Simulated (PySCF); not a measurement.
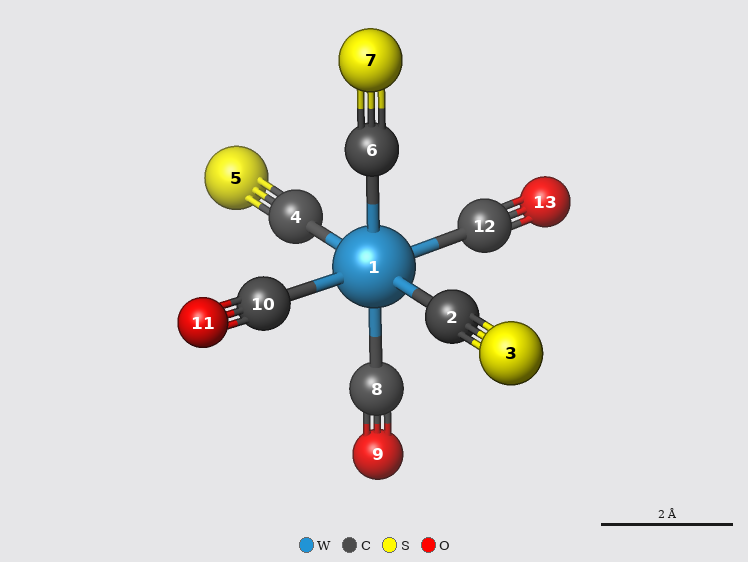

Numbered structure. Charge 0, singlet. The computed structure is the end point of a PBE0-D3(BJ)/def2-SVP optimisation. No frequency run is at hand to confirm it as a minimum.

Which atoms are bonded, and how long are the bonds?

| bond | length (Å) |
| --- | --- |
| W1–C2 | 2.053 |
| W1–C4 | 2.053 |
| W1–C6 | 2.026 |
| W1–C8 | 2.114 |
| W1–C10 | 2.081 |
| W1–C12 | 2.082 |
| C2–S3 | 1.547 |
| C4–S5 | 1.547 |
| C6–S7 | 1.547 |
| C8–O9 | 1.140 |
| C10–O11 | 1.140 |
| C12–O13 | 1.140 |

Cost: the PBE0-D3(BJ)/def2-SVP geometry optimisation behind this (13 atoms in its input) took 7.2 min of wall time on one thread of Arm Neoverse V1, with a peak memory of 1.2 GiB. The host was shared with other jobs.
